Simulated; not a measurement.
**Single-point calculation, with input and output: ZrSe3**

- system: ZrSe3 (4 atoms in the cell)
- method: DFT PBE, scalar-relativistic, plane waves, PAW, no spin polarisation

The structure was built on a prototype by a generator; it need not be a known phase. It belongs to a series of runs on one base structure; here: TiAl3 (D0_22) type (I4/mmm, No. 139). Figures and captions count atoms from 1; the log counts them from 0 in places.

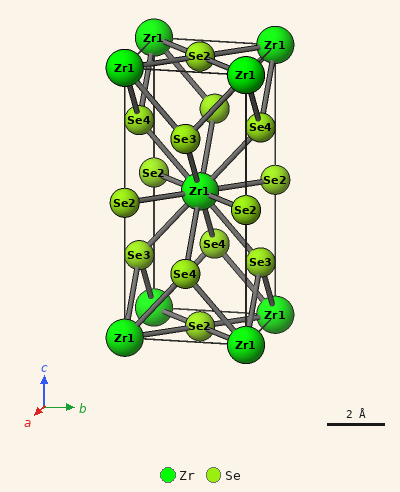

**Figure 1.** The input geometry (ball-and-stick view of the cell 2 times as large as that of the calculation, set on its symmetry axes, seen slightly off an axis; atoms are numbered from 1 in the order of the input).

**Summary**

| quantity | value |
| --- | --- |
| outcome | converged |
| space group (tolerance 0.01 Å) | I4/mmm (139) |
| electrons treated | 60 |
| free energy | −20591.7931 eV |
| Fermi energy | 10.364 eV |
| gap on the k-point mesh | none (metallic) |
| pressure | −10.99 GPa |
| largest force (length of the vector) | under 0.001 eV/Å |
| hardware | 1 thread of Intel Xeon (Granite Rapids), 192 GiB of memory available, shared host |
| wall time | 3.6 s |
| peak memory | 0.47 GiB |

**Notes**

The cell is under a tension of 11.0 GPa at this level, so it is not at its equilibrium volume.

**The input**
```yaml
crystal:
  lattice:
    - [-2.205410407, 2.205410407, 4.9263712988]
    - [2.205410407, -2.205410407, 4.9263712988]
    - [2.205410407, 2.205410407, -4.9263712988]
  atoms:
    - { symbol: Zr, position: [0.0, 0.0, 0.0] }
    - { symbol: Se, position: [0.5, 0.5, 0.0] }
    - { symbol: Se, position: [0.25, 0.75, 0.5] }
    - { symbol: Se, position: [0.75, 0.25, 0.5] }
basis:
  ecutwfc: 420
kpoints:
  mp_grid: { grid: [6, 6, 6] }
hamiltonian:
  xc: pbe
scf:
  occupations: { method: gaussian, width: 0.1 }
  lower_state_search: "off"
output:
  forces: true
  stress: true
  eigenvalues: true
```

Run as:
```bash
dft run input.yaml --threads 1 --pin off --max-ram 2560MiB --backend cpu --events-out ev --progress --plain --runs-dir out
```

**Output**
```
Engine: dft, x86_64-unknown-linux-gnu
Pseudopotentials: kind: paw
Pseudopotential: Zr, paw, valence charge 12, recommended cutoff 420 eV (normal), Zr.paw
Pseudopotential: Se, paw, valence charge 16, recommended cutoff 420 eV (normal), Se.paw
Functional definition: PBE
  parameter kappa = 0.804
  parameter beta = 0.06672455060314922
  exchange = pbe_x(kappa = kappa, mu = beta*pi^2/3)
  correlation = pbe_c(beta = beta)
Crystal: 4 atoms, lattice volume = 95.844 Å³
Basis set: ecut = 420 eV, 1897 PW (Γ), exchange–correlation on 80×80×80 points (8 copies of the dense FFT grid, shifted against one another)
Bands: 36, of which v1, the nominal top of the filled ones, is band 30 counted from 1 (29 counted from 0)
Symmetry: 16 space group operations
Space group: I4/mmm (ITA 139), of the structure as read, at distance tolerance 4.6e-5 Å
k-points: 30 of 216
Non-local potential: Zr, projectors of the file, l = 0: 3, l = 1: 2, l = 2: 2, l = 3: 2
Non-local potential: Se, projectors of the file, l = 0: 2, l = 1: 2, l = 2: 3, l = 3: 1
PAW form: soft (Blöchl's): semilocal exchange-correlation on the pseudo side does not see the compensation charge
PAW one-centre angular grid: Zr, 590 points (default); XC on 64 Gauss nodes
PAW one-centre angular grid: Se, 590 points (default); XC on 64 Gauss nodes
Initial density: superposition of atomic densities (neutral atoms: chi_scale 0, normalization atom), corrected by the library's trained network
Initial wavefunctions: pseudopotential atomic-orbital guess
Functional: x = pbe(κ = 0.804, μ = 0.2195149727645171), c = pbe(β = 0.06672455060314922)
SCF iter   1: F=—  HF=-20591.793976 eV  |F-HF|=—  |Δ(HF+E_count)|=         —  Δρ=3.87e-3  dr2=2.55e-2  ethr=1.77e-3  ⟨swp⟩=5.7  Hψ=3589  notcnv=0
preconditioner: auto → Kerker (q_TF=auto, 2.523 Å⁻¹)  [metal: Δε(μ)=0.021 eV  Ē_g=6.822 eV  σ=0.100 eV  W_gap=0.12  n_scr=30 (ndim 8)  ℏωp=17.8 eV  f_vac=0.000  D(μ)=4.80/eV (n_scr^D=36)]
SCF iter   2: F=—  HF=-20591.793412 eV  |F-HF|=—  |Δ(HF+E_count)|=   5.64e-4  Δρ=2.33e-3  dr2=1.03e-2  ethr=4.26e-5  ⟨swp⟩=1.0  Hψ=1320  notcnv=0
SCF iter   3: F=—  HF=-20591.793146 eV  |F-HF|=—  |Δ(HF+E_count)|=   2.67e-4  Δρ=3.74e-4  dr2=1.56e-4  ethr=1.72e-5  ⟨swp⟩=1.9  Hψ=1122  notcnv=0
SCF iter   4: F=—  HF=-20591.793066 eV  |F-HF|=—  |Δ(HF+E_count)|=   7.98e-5  Δρ=2.31e-4  dr2=5.42e-5  ethr=2.61e-7  ⟨swp⟩=2.0  Hψ=1916  notcnv=0
SCF iter   5: F=—  HF=-20591.793081 eV  |F-HF|=—  |Δ(HF+E_count)|=   1.50e-5  Δρ=7.16e-5  dr2=6.76e-6  ethr=9.04e-8  ⟨swp⟩=1.9  Hψ=1102  notcnv=0
SCF iter   6: F=—  HF=-20591.793083 eV  |F-HF|=—  |Δ(HF+E_count)|=   2.36e-6  Δρ=2.17e-5  dr2=6.34e-7  ethr=1.13e-8  ⟨swp⟩=2.0  Hψ=1621  notcnv=0
SCF iter   7: F=—  HF=-20591.793084 eV  |F-HF|=—  |Δ(HF+E_count)|=   3.05e-7  Δρ=7.05e-6  dr2=1.01e-7  ethr=1.67e-10  ⟨swp⟩=6.3  Hψ=4328  notcnv=0
SCF iter   8: F=-20591.793084 eV  HF=-20591.793084 eV  |F-HF|=5.77e-9  |Δ(HF+E_count)|=   3.86e-8  Δρ=2.57e-6  dr2=1.07e-8  ethr=1.67e-10  ⟨swp⟩=4.2  Hψ=3321  notcnv=0
SCF 1 converged in 8 iterations: F = -20591.793084 eV  dr2 = 1.07e-8
  greatest PAW one-centre occupation: 1.000 electrons in one spin orbital (limit 2), on the Se atom at site 3 (counted from 0), in its partial waves of l = 2
```

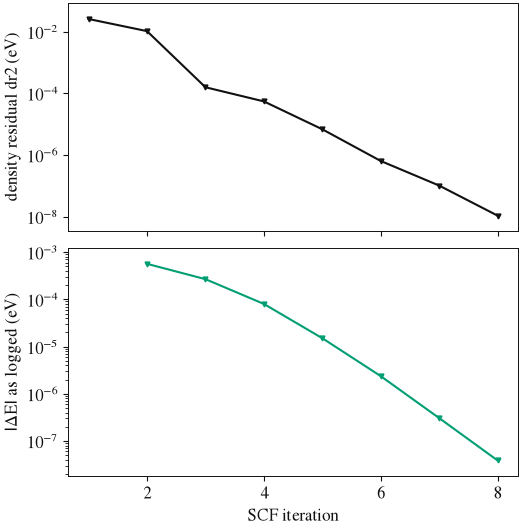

**Figure 2.** Convergence of the self-consistent field: density residual dr2 and size of the energy change against the SCF iteration. The residual falls at every step.

```
SCF converged after 8 iterations
Free energy (F): -20591.793084 eV
Harris-Foulkes:  -20591.793084 eV  (|F-HF|=5.77e-9)
Internal energy: -20591.768521 eV  (E = F + TS)
E sigma→0 (E₀):  -20591.780802 eV
Entropy (-TS):   -0.024562 eV (-6.141 meV/atom)
Fermi energy:    10.364070 eV
--- Per-component energies (eV) ---
  E_band       = -1217.283686
  E_kinetic    = 673.400497
  E_local      = -7459.317945  (includes V_loc(G=0)·N_el)
  E_nonlocal   = -1704.653359
  E_hartree    = 3589.236199
  E_xc         = -468.734325
  E_vxc        = -478.132870  (∫ρ·V_xc dr)
  E_paw        = -8689.349440  (= ΣΔE_a)
  E_vpaw       = 572.947373  (= ΣTr[D̂ρ^β])
  E_aug_tail   = -0.001751  (compensation charges beyond the density's cutoff)
  E_ewald      = -6532.348398
  E_smearing   = -0.024562  (= −TS)
  E_closure    = -0.000000  (closes the sum)
  Σ components = -20591.793084   (vs F -20591.793084, Δ=0.00e0)
--- Forces (eV/Å), atoms counted from 1 ---
  atom   1  Zr     0.00000000     0.00000000     0.00000000
  atom   2  Se    -0.00000000     0.00000000     0.00000000
  atom   3  Se     0.00000000    -0.00000000    -0.00000000
  atom   4  Se    -0.00000000    -0.00000000     0.00000000
  max |Σ_I F_I| component: 1.04e-17 eV/Å
--- Stress (GPa, compression-positive) ---
      -11.592962      -0.000000      -0.000000
       -0.000000     -11.592962      -0.000000
       -0.000000      -0.000000      -9.788281
  P = ⅓ Tr σ = -10.9914 GPa (-109.914 kbar)
--- Band table (eV; the first three rows and the last of 30) ---
  k-point 0: bands = ["-40.4690", "-37.8819", "-37.8791", "-37.8754", "-37.8704", "-37.8412", "-37.8412", "-37.8394", "-37.8394", "-37.8299", "-37.8259", "-37.4068", "-37.4036", "-37.3864", "-37.3864", "-37.3820", "-18.3762", "-18.3762", "-18.3389", "-4.2710", "-1.7392", "-1.2126", "5.3824", "6.1632", "6.1632", "7.2912", "7.8436", "7.8436", "10.3967", "10.4092", "10.5547", "11.0328", "11.0328", "11.7711", "11.7711", "12.0399"]
  k-point 1: bands = ["-40.4687", "-37.8804", "-37.8787", "-37.8759", "-37.8718", "-37.8412", "-37.8407", "-37.8399", "-37.8394", "-37.8294", "-37.8264", "-37.4068", "-37.4036", "-37.3864", "-37.3864", "-37.3820", "-18.3805", "-18.3799", "-18.3382", "-3.9792", "-1.7374", "-1.5937", "5.2372", "6.2146", "6.3392", "6.7910", "7.2187", "8.8307", "9.1344", "10.3281", "10.6361", "11.0486", "11.7048", "11.8722", "12.0367", "12.0700"]
  k-point 2: bands = ["-40.4683", "-37.8777", "-37.8777", "-37.8768", "-37.8748", "-37.8413", "-37.8409", "-37.8398", "-37.8393", "-37.8283", "-37.8272", "-37.4068", "-37.4035", "-37.3864", "-37.3864", "-37.3820", "-18.3883", "-18.3874", "-18.3369", "-3.2357", "-2.2000", "-1.9153", "4.9029", "5.6545", "6.0458", "6.5767", "6.8785", "9.5670", "9.8110", "10.3653", "10.9552", "10.9584", "11.6176", "11.9785", "12.1567", "12.4121"]
  k-point 29: bands = ["-40.4690", "-37.8819", "-37.8791", "-37.8754", "-37.8704", "-37.8412", "-37.8412", "-37.8394", "-37.8394", "-37.8299", "-37.8259", "-37.4068", "-37.4036", "-37.3864", "-37.3864", "-37.3820", "-18.3765", "-18.3765", "-18.3416", "-3.6817", "-2.6693", "-1.2739", "5.9330", "5.9330", "6.5147", "8.8795", "9.0745", "9.0745", "9.0884", "9.6771", "9.8639", "9.8639", "10.4736", "10.6448", "11.6127", "11.6127"]
```

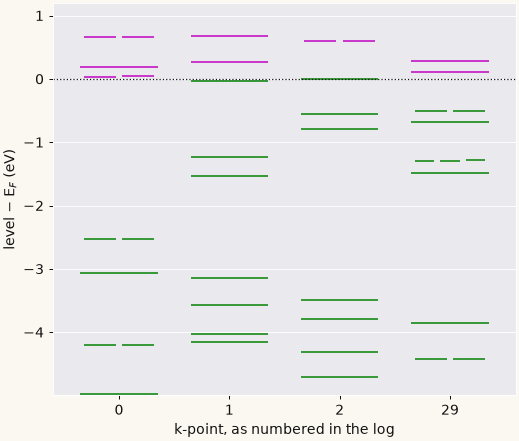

**Figure 3.** Kohn–Sham levels near the Fermi level (dotted) at the few k-points that the log prints; levels within 0.02 eV of each other stand side by side. The system is metallic on the full mesh.
